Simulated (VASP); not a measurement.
# Mg3W7: core-level shifts

Wanted: the chemical shifts that photoemission would resolve in Mg3W7.

Main program and level: VASP 6.6.1; PBE; plane waves and PAW (Mg, W), in the first sound run; inputs show where later runs differ.

## 1. Set-up

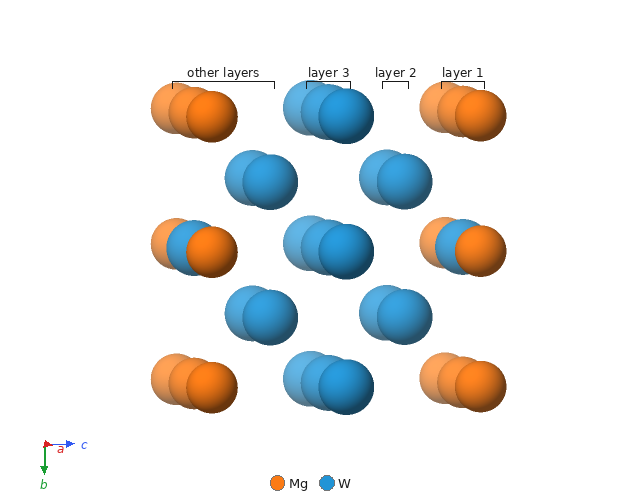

Start, viewed from the side, with the c axis across the page; magnesium orange, tungsten blue. Some periodic images of atoms are drawn too.

The cell holds 20 atoms: 6 Mg and 14 W. Cell: a = 6.340 Å, b = 6.340 Å, c = 20.340 Å, α = 90.0°, β = 90.0°, γ = 90.0°. It derives from W. Mg replaces host atoms (three quarters in the top layer, both faces). Regions: layer 1, 4 atoms (1 W and 3 Mg); layer 2, 4 atoms (4 W); layer 3, 4 atoms (4 W); other layers, 8 atoms (5 W and 3 Mg). Vacuum lies along c.

## 2. Relaxation

The free atoms are relaxed first inside the given cell, which is kept (ISIF = 0), since local probes depend on the positions.

Contents of INCAR:

```
SYSTEM = Mg3W7
PREC = Normal
ENCUT = 330
EDIFF = 1E-05
NELM = 100
ISMEAR = 0
SIGMA = 0.1
LREAL = Auto
ALGO = Fast
GGA = PE
NBANDS = 68
LASPH = .TRUE.
LWAVE = .FALSE.
LCHARG = .FALSE.
NCORE = 8
IBRION = 2
NSW = 50
ISIF = 0
EDIFFG = -0.05
```

Contents of POSCAR:

```
Mg3W7
1.0
    6.3400000000      0.0000000000      0.0000000000
    0.0000000000      6.3400000000      0.0000000000
    0.0000000000      0.0000000000     20.3400000000
Mg W
6 14
Selective dynamics
Direct
    0.0000000000      0.0000000000      0.6558505410  T T T
    0.5000000000      0.0000000000      0.6558505410  T T T
    0.0000000000      0.5000000000      0.6558505410  T T T
    0.0000000000      0.0000000000      0.3441494590  T T T
    0.5000000000      0.0000000000      0.3441494590  T T T
    0.0000000000      0.5000000000      0.3441494590  T T T
    0.5000000000      0.5000000000      0.6558505410  T T T
    0.2500000000      0.2500000000      0.5779252700  T T T
    0.7500000000      0.2500000000      0.5779252700  T T T
    0.2500000000      0.7500000000      0.5779252700  T T T
    0.7500000000      0.7500000000      0.5779252700  T T T
    0.0000000000      0.0000000000      0.5000000000  F F F
    0.5000000000      0.0000000000      0.5000000000  F F F
    0.0000000000      0.5000000000      0.5000000000  F F F
    0.5000000000      0.5000000000      0.5000000000  F F F
    0.2500000000      0.2500000000      0.4220747300  T T T
    0.7500000000      0.2500000000      0.4220747300  T T T
    0.2500000000      0.7500000000      0.4220747300  T T T
    0.7500000000      0.7500000000      0.4220747300  T T T
    0.5000000000      0.5000000000      0.3441494590  T T T
```

Contents of KPOINTS:

```
Automatic mesh
0
Gamma
3 3 1
0 0 0
```

PAW data sets: Mg and W (PBE family, release 64).

On the command line:

```bash
> mpirun -np 8 vasp_std
```

The log of the run:

```text
[banner, memory and clock lines left out]
running    8 mpi-ranks, on    1 nodes
 distrk:  each k-point on    8 cores,    1 groups
 distr:  one band on    8 cores,    1 groups

 POSCAR found type information on POSCAR MgW
 POSCAR found :  2 types and      20 ions
|                                                                             |
|           W    W    AA    RRRRR   N    N  II  N    N   GGGG   !!!           |
|           W    W   A  A   R    R  NN   N  II  NN   N  G    G  !!!           |
|           W    W  A    A  R    R  N N  N  II  N N  N  G       !!!           |
|           W WW W  AAAAAA  RRRRR   N  N N  II  N  N N  G  GGG   !            |
|           WW  WW  A    A  R   R   N   NN  II  N   NN  G    G                |
|           W    W  A    A  R    R  N    N  II  N    N   GGGG   !!!           |
|                                                                             |
|     For optimal performance we recommend to set                             |
|       NCORE = 2 up to number-of-cores-per-socket                            |
|     NCORE specifies how many cores store one orbital (NPAR=cpu/NCORE).      |
|     This setting can greatly improve the performance of VASP for DFT.       |
|     The default, NCORE=1 might be grossly inefficient on modern             |
|     multi-core architectures or massively parallel machines. Do your        |
|     Unfortunately you need to use the default for GW and RPA                |
|     calculations (for HF NCORE is supported but not extensively tested      |
|     yet).                                                                   |
|                                                                             |

 LDA part: xc-table for (Slater+PW92), standard interpolation
 POSCAR, INCAR and KPOINTS ok, starting setup
 FFT: planning ... GRIDC
 FFT: planning ... GRID_SOFT
 FFT: planning ... GRID
 WAVECAR not read
 entering main loop
       N       E                     dE             d eps       ncg     rms          rms(c)
DAV:   1     0.351994490625E+03    0.35199E+03   -0.25935E+04   408   0.761E+02
DAV:   2    -0.129433834863E+03   -0.48143E+03   -0.43560E+03   576   0.183E+02
DAV:   3    -0.189869595059E+03   -0.60436E+02   -0.57708E+02   496   0.646E+01
DAV:   4    -0.194073150206E+03   -0.42036E+01   -0.41302E+01   640   0.165E+01
DAV:   5    -0.194231955423E+03   -0.15881E+00   -0.15830E+00   664   0.320E+00    0.691E+01
RMM:   6    -0.186489859190E+03    0.77421E+01   -0.51444E+01   446   0.147E+01    0.328E+01
RMM:   7    -0.196930532594E+03   -0.10441E+02   -0.53460E+01   444   0.162E+01    0.201E+01
RMM:   8    -0.178024236843E+03    0.18906E+02   -0.16541E+01   414   0.131E+01    0.699E+00
RMM:   9    -0.178349421099E+03   -0.32518E+00   -0.72905E+00   477   0.534E+00    0.408E+00
RMM:  10    -0.178425146053E+03   -0.75725E-01   -0.92915E-01   516   0.213E+00    0.406E+00
RMM:  11    -0.178494723353E+03   -0.69577E-01   -0.24618E-01   455   0.115E+00    0.339E+00
RMM:  12    -0.178462557830E+03    0.32166E-01   -0.92909E-02   442   0.775E-01    0.175E+00
RMM:  13    -0.178415511536E+03    0.47046E-01   -0.67380E-02   429   0.620E-01    0.124E+00
RMM:  14    -0.178394965092E+03    0.20546E-01   -0.48765E-02   519   0.390E-01    0.989E-01
RMM:  15    -0.178381435939E+03    0.13529E-01   -0.41965E-02   508   0.319E-01    0.493E-01
RMM:  16    -0.178380733012E+03    0.70293E-03   -0.85347E-03   527   0.167E-01    0.238E-01
RMM:  17    -0.178381741833E+03   -0.10088E-02   -0.12403E-02   501   0.177E-01    0.186E-01
RMM:  18    -0.178380994146E+03    0.74769E-03   -0.15029E-03   445   0.986E-02    0.179E-01
RMM:  19    -0.178380328314E+03    0.66583E-03   -0.98564E-04   439   0.671E-02    0.775E-02
RMM:  20    -0.178380196789E+03    0.13152E-03   -0.93368E-04   471   0.517E-02    0.464E-02
RMM:  21    -0.178380513649E+03   -0.31686E-03   -0.50561E-04   493   0.364E-02    0.600E-02
RMM:  22    -0.178380595131E+03   -0.81482E-04   -0.69516E-05   353   0.219E-02    0.449E-02
RMM:  23    -0.178380671337E+03   -0.76206E-04   -0.92430E-05   365   0.162E-02    0.263E-02
RMM:  24    -0.178380911163E+03   -0.23983E-03   -0.29141E-04   490   0.270E-02    0.354E-02
RMM:  25    -0.178380979437E+03   -0.68275E-04   -0.15555E-05   265   0.114E-02    0.247E-02
RMM:  26    -0.178381008345E+03   -0.28907E-04   -0.14804E-05   273   0.785E-03    0.127E-02
RMM:  27    -0.178381029139E+03   -0.20794E-04   -0.18101E-05   285   0.767E-03    0.424E-03
RMM:  28    -0.178381035525E+03   -0.63862E-05   -0.74485E-06   242   0.552E-03
   1 F= -.17838104E+03 E0= -.17834167E+03  d E =-.178381E+03
 curvature:   0.00 expect dE= 0.000E+00 dE for cont linesearch  0.000E+00
 trial: gam= 0.00000 g(F)=  0.216E+01 g(S)=  0.000E+00 ort = 0.000E+00 (trialstep = 0.100E+01)
 search vector abs. value=  0.216E+01
 bond charge predicted
       N       E                     dE             d eps       ncg     rms          rms(c)
DAV:   1    -0.179636751979E+03   -0.12557E+01   -0.22620E+02   408   0.415E+01    0.499E+00
RMM:   2    -0.179784116843E+03   -0.14736E+00   -0.31968E+00   412   0.591E+00    0.369E+00
RMM:   3    -0.179785491289E+03   -0.13744E-02   -0.53271E-01   448   0.241E+00    0.274E+00
RMM:   4    -0.179795840205E+03   -0.10349E-01   -0.27992E-01   453   0.125E+00    0.116E+00
RMM:   5    -0.179783114882E+03    0.12725E-01   -0.92661E-02   434   0.851E-01    0.573E-01
RMM:   6    -0.179779771540E+03    0.33433E-02   -0.31477E-02   479   0.476E-01    0.188E-01
RMM:   7    -0.179779554792E+03    0.21675E-03   -0.75466E-03   473   0.210E-01    0.110E-01
RMM:   8    -0.179779764887E+03   -0.21010E-03   -0.19130E-03   543   0.906E-02    0.593E-02
RMM:   9    -0.179779829681E+03   -0.64793E-04   -0.32198E-04   497   0.365E-02    0.300E-02
RMM:  10    -0.179779866785E+03   -0.37105E-04   -0.79508E-05   359   0.174E-02    0.108E-02
RMM:  11    -0.179779881083E+03   -0.14298E-04   -0.16833E-05   271   0.988E-03    0.692E-03
RMM:  12    -0.179779894523E+03   -0.13440E-04   -0.92829E-06   266   0.733E-03    0.297E-03
RMM:  13    -0.179779902774E+03   -0.82503E-05   -0.55559E-06   260   0.552E-03
   2 F= -.17977990E+03 E0= -.17975100E+03  d E =-.139887E+01
[...]
3 F= -.17986688E+03 E0= -.17983958E+03  d E =-.148584E+01
[...]
4 F= -.18004296E+03 E0= -.18001672E+03  d E =-.176083E+00
[...]
5 F= -.18008389E+03 E0= -.18005839E+03  d E =-.217014E+00
[...]
6 F= -.18012511E+03 E0= -.18010192E+03  d E =-.412212E-01
[...]
7 F= -.18012877E+03 E0= -.18010587E+03  d E =-.448849E-01
[...]
8 F= -.18015125E+03 E0= -.18012804E+03  d E =-.224754E-01
 trial-energy change:   -0.022475  1 .order   -0.022523   -0.032014   -0.013031
 step:   2.2299(harm=  2.2299)  dis= 0.04295  next Energy=  -180.155770 (dE=-0.270E-01)
 bond charge predicted
       N       E                     dE             d eps       ncg     rms          rms(c)
DAV:   1    -0.180156429056E+03   -0.51797E-02   -0.78438E-01   408   0.247E+00    0.312E-01
RMM:   2    -0.180156612496E+03   -0.18344E-03   -0.95973E-03   413   0.351E-01    0.303E-01
RMM:   3    -0.180156178422E+03    0.43407E-03   -0.23876E-03   455   0.153E-01    0.178E-01
RMM:   4    -0.180156210246E+03   -0.31824E-04   -0.10470E-03   440   0.908E-02    0.857E-02
RMM:   5    -0.180156163101E+03    0.47145E-04   -0.36496E-04   440   0.541E-02    0.272E-02
RMM:   6    -0.180156158152E+03    0.49490E-05   -0.17930E-04   470   0.288E-02    0.123E-02
RMM:   7    -0.180156160159E+03   -0.20063E-05   -0.27452E-05   295   0.143E-02
   9 F= -.18015616E+03 E0= -.18013272E+03  d E =-.273856E-01
 curvature:  -1.84 expect dE=-0.114E-02 dE for cont linesearch -0.239E-04
 trial: gam=-0.01732 g(F)=  0.618E-03 g(S)=  0.000E+00 ort = 0.721E-03 (trialstep = 0.150E+01)
 search vector abs. value=  0.605E-03
 reached required accuracy - stopping structural energy minimisation
```

Wall time 87 s (8 MPI ranks of AMD EPYC 7R13 (Zen 3), shared host); peak memory 0.89 GiB.

Lines that name or quote the potential files are left out of all logs, and their timing lines are given in words.

OUTCAR, selected parts (step 2):

```text
ion  position               nearest neighbor table
   1  0.000  0.000  0.656-   8 2.75   9 2.75  10 2.75  11 2.75   2 3.17   3 3.17   3 3.17   2 3.17
                            12 3.17
   2  0.500  0.000  0.656-   8 2.75   9 2.75  10 2.75  11 2.75   1 3.17   7 3.17   7 3.17   1 3.17
                            13 3.17
   3  0.000  0.500  0.656-   8 2.75   9 2.75  10 2.75  11 2.75   1 3.17   7 3.17   1 3.17   7 3.17
                            14 3.17
   4  0.000  0.000  0.344-  16 2.75  17 2.75  18 2.75  19 2.75   5 3.17   6 3.17   6 3.17   5 3.17
                            12 3.17
   5  0.500  0.000  0.344-  16 2.75  17 2.75  18 2.75  19 2.75   4 3.17  20 3.17  20 3.17   4 3.17
                            13 3.17
   6  0.000  0.500  0.344-  16 2.75  17 2.75  18 2.75  19 2.75   4 3.17  20 3.17   4 3.17  20 3.17
                            14 3.17
   7  0.500  0.500  0.656-   8 2.75   9 2.75  10 2.75  11 2.75   2 3.17   3 3.17   2 3.17   3 3.17
                            15 3.17
   8  0.250  0.250  0.578-  12 2.75  13 2.75  14 2.75  15 2.75   1 2.75   2 2.75   3 2.75   7 2.75
                            16 3.17  10 3.17   9 3.17  10 3.17   9 3.17
   9  0.750  0.250  0.578-  12 2.75  13 2.75  14 2.75  15 2.75   1 2.75   2 2.75   3 2.75   7 2.75
                            17 3.17  11 3.17   8 3.17  11 3.17   8 3.17
  10  0.250  0.750  0.578-  12 2.75  13 2.75  14 2.75  15 2.75   1 2.75   2 2.75   3 2.75   7 2.75
                            18 3.17  11 3.17   8 3.17   8 3.17  11 3.17
  11  0.750  0.750  0.578-  12 2.75  13 2.75  14 2.75  15 2.75   1 2.75   2 2.75   3 2.75   7 2.75
                            19 3.17  10 3.17   9 3.17   9 3.17  10 3.17
  12  0.000  0.000  0.500-   8 2.75   9 2.75  10 2.75  11 2.75  16 2.75  17 2.75  18 2.75  19 2.75
                            13 3.17  14 3.17  14 3.17  13 3.17   1 3.17   4 3.17
  13  0.500  0.000  0.500-   8 2.75   9 2.75  10 2.75  11 2.75  16 2.75  17 2.75  18 2.75  19 2.75
                            12 3.17  15 3.17  15 3.17  12 3.17   2 3.17   5 3.17
  14  0.000  0.500  0.500-   8 2.75   9 2.75  10 2.75  11 2.75  16 2.75  17 2.75  18 2.75  19 2.75
                            12 3.17  15 3.17  12 3.17  15 3.17   3 3.17   6 3.17
  15  0.500  0.500  0.500-   8 2.75   9 2.75  10 2.75  11 2.75  16 2.75  17 2.75  18 2.75  19 2.75
                            13 3.17  14 3.17  13 3.17  14 3.17   7 3.17  20 3.17
  16  0.250  0.250  0.422-  12 2.75  13 2.75  14 2.75  15 2.75   5 2.75   6 2.75   4 2.75  20 2.75
                             8 3.17  18 3.17  17 3.17  18 3.17  17 3.17
  17  0.750  0.250  0.422-  12 2.75  13 2.75  14 2.75  15 2.75   5 2.75   6 2.75   4 2.75  20 2.75
                             9 3.17  19 3.17  16 3.17  19 3.17  16 3.17
  18  0.250  0.750  0.422-  12 2.75  13 2.75  14 2.75  15 2.75   5 2.75   6 2.75   4 2.75  20 2.75
                            10 3.17  19 3.17  16 3.17  16 3.17  19 3.17
  19  0.750  0.750  0.422-  12 2.75  13 2.75  14 2.75  15 2.75   5 2.75   6 2.75   4 2.75  20 2.75
                            11 3.17  18 3.17  17 3.17  17 3.17  18 3.17
  20  0.500  0.500  0.344-  16 2.75  17 2.75  18 2.75  19 2.75   5 3.17   6 3.17   5 3.17   6 3.17
                            15 3.17

  LATTYP: Found a simple tetragonal cell.
 ALAT       =     6.3400000000
 C/A-ratio  =     3.2082018927

 Subroutine GETGRP returns: Found 16 space group operations
 (whereof 16 operations were pure point group operations)

The static configuration has the point symmetry D_4h.

 Found      3 irreducible k-points:

   k-points           NKPTS =      3   k-points in BZ     NKDIM =      3   number of bands    NBANDS=     68

   dimension x,y,z NGX =    28 NGY =   28 NGZ =   90
   dimension x,y,z NGXF=    56 NGYF=   56 NGZF=  180

   ENCUT  =  330.0 eV  24.25 Ry    4.92 a.u.   9.39  9.39 30.13*2*pi/ulx,y,z

   NELECT =      96.0000    total number of electrons

 k-points in reciprocal lattice and weights: Automatic mesh
   0.00000000  0.00000000  0.00000000       0.111
   0.33333333  0.00000000  0.00000000       0.444
   0.33333333  0.33333333  0.00000000       0.444

 average (electrostatic) potential at core
       1 -40.6854       2 -40.6340       3 -40.6340       4 -40.6854       5 -40.6340
       6 -40.6340       7 -44.7416       8 -44.7362       9 -44.7362      10 -44.7362
      11 -44.7362      12 -44.8195      13 -44.6578      14 -44.6578      15 -44.7835
      16 -44.7362      17 -44.7362      18 -44.7362      19 -44.7362      20 -44.7416

 E-fermi :   0.6991

 k-point     1 :       0.0000    0.0000    0.0000
  band No.  band energies     occupation
    ...
     40      -0.0889      2.00000
     41      -0.0889      2.00000
     42       0.2668      2.00000
     43       0.2668      2.00000
     44       0.6251      1.70462
     45       0.7505      0.46662
     46       0.7505      0.46662
     47       0.9070      0.00327
     48       0.9070      0.00327
     49       0.9562      0.00028
    ...

 k-point     2 :       0.3333    0.0000    0.0000
  band No.  band energies     occupation
    ...
     44       0.0766      2.00000
     45       0.1438      2.00000
     46       0.1761      2.00000
     47       0.2716      2.00000
     48       0.5918      1.87062
     49       0.9959      0.00003
     50       1.0121      0.00001
     51       1.0818      0.00000
     52       1.1831      0.00000
     53       1.3132      0.00000
    ...

 k-point     3 :       0.3333    0.3333    0.0000
  band No.  band energies     occupation
    ...
     45      -0.1899      2.00000
     46      -0.0443      2.00000
     47       0.2146      2.00000
     48       0.2423      2.00000
     49       0.6170      1.75434
     50       0.7930      0.18412
     51       0.8528      0.02972
     52       1.0856      0.00000
     53       1.1856      0.00000
     54       1.5948      0.00000
    ...

  energy-cutoff  :      330.00
  volume of cell :      817.58
      direct lattice vectors                 reciprocal lattice vectors
     6.340000000  0.000000000  0.000000000     0.157728707  0.000000000  0.000000000
     0.000000000  6.340000000  0.000000000     0.000000000  0.157728707  0.000000000
     0.000000000  0.000000000 20.340000000     0.000000000  0.000000000  0.049164208

 POSITION                                       TOTAL-FORCE (eV/Angst)
 -----------------------------------------------------------------------------------
      0.00000      0.00000     13.50117        -0.000000     -0.000000      0.035311
      3.17000      0.00000     13.55155        -0.000000     -0.000000     -0.000790
      0.00000      3.17000     13.55155        -0.000000     -0.000000     -0.000790
      0.00000      0.00000      6.83883        -0.000000     -0.000000     -0.035311
      3.17000      0.00000      6.78845        -0.000000     -0.000000      0.000790
      0.00000      3.17000      6.78845        -0.000000     -0.000000      0.000790
      3.17000      3.17000     13.08472        -0.000000     -0.000000     -0.028941
      1.59381      1.59381     11.72819         0.020742      0.020742     -0.014832
      4.74619      1.59381     11.72819        -0.020742      0.020742     -0.014832
      1.59381      4.74619     11.72819         0.020742     -0.020742     -0.014832
      4.74619      4.74619     11.72819        -0.020742     -0.020742     -0.014832
      0.00000      0.00000     10.17000        -0.000000     -0.000000      0.000000
      3.17000      0.00000     10.17000        -0.000000     -0.000000      0.000000
      0.00000      3.17000     10.17000        -0.000000     -0.000000      0.000000
      3.17000      3.17000     10.17000        -0.000000     -0.000000      0.000000
      1.59381      1.59381      8.61181         0.020742      0.020742      0.014832
      4.74619      1.59381      8.61181        -0.020742      0.020742      0.014832
      1.59381      4.74619      8.61181         0.020742     -0.020742      0.014832
      4.74619      4.74619      8.61181        -0.020742     -0.020742      0.014832
      3.17000      3.17000      7.25528        -0.000000     -0.000000      0.028941
 -----------------------------------------------------------------------------------
    total drift:                                0.000000      0.000000     -0.000000

  FREE ENERGIE OF THE ION-ELECTRON SYSTEM (eV)
  ---------------------------------------------------
  free  energy   TOTEN  =      -180.1561601585 eV

  energy  without entropy=     -180.1092742173  energy(sigma->0) =     -180.13271719

 reached required accuracy - stopping structural energy minimisation
```

CONTCAR:

```
Mg3W7
   1.00000000000000
     6.3399999999999999    0.0000000000000000    0.0000000000000000
     0.0000000000000000    6.3399999999999999    0.0000000000000000
     0.0000000000000000    0.0000000000000000   20.3399999999999999
  Mg              W
     6    14
Selective dynamics
Direct
     0.0000000000000000    0.0000000000000000    0.6637743915001046   T   T   T
     0.5000000000000000    0.0000000000000000    0.6662510941771621   T   T   T
     0.0000000000000000    0.5000000000000000    0.6662510941771621   T   T   T
     0.0000000000000000    0.0000000000000000    0.3362256084998952   T   T   T
     0.5000000000000000    0.0000000000000000    0.3337489058228378   T   T   T
     0.0000000000000000    0.5000000000000000    0.3337489058228378   T   T   T
     0.5000000000000000    0.5000000000000000    0.6432997248445842   T   T   T
     0.2513891472900074    0.2513891472900074    0.5766072295276603   T   T   T
     0.7486108527099927    0.2513891472900074    0.5766072295276603   T   T   T
     0.2513891472900074    0.7486108527099927    0.5766072295276603   T   T   T
     0.7486108527099927    0.7486108527099927    0.5766072295276603   T   T   T
     0.0000000000000000    0.0000000000000000    0.5000000000000000   F   F   F
     0.5000000000000000    0.0000000000000000    0.5000000000000000   F   F   F
     0.0000000000000000    0.5000000000000000    0.5000000000000000   F   F   F
     0.5000000000000000    0.5000000000000000    0.5000000000000000   F   F   F
     0.2513891472900074    0.2513891472900074    0.4233927704723395   T   T   T
     0.7486108527099927    0.2513891472900074    0.4233927704723395   T   T   T
     0.2513891472900074    0.7486108527099927    0.4233927704723395   T   T   T
     0.7486108527099927    0.7486108527099927    0.4233927704723395   T   T   T
     0.5000000000000000    0.5000000000000000    0.3567002751554159   T   T   T
```

The data set W keeps the semicore shell frozen, which is cheaper and a little less accurate. The run keeps the 16 symmetry operations of its start, so it cannot find a distortion of lower symmetry.

[end of part 1 of 4]

[Lines on the potential files, build, host, timing and source positions are cut from VASP's logs without a mark.]

[Logs are printed without paths, hosts, clocks, repeated set-up lines and the standing remarks that a program may print on its own settings, such as how far it seeks lower states.]

[Hosts, paths, dates, database ids (printed as entryN), source tags and the programs' standing remarks are cut or masked in the printed files.]
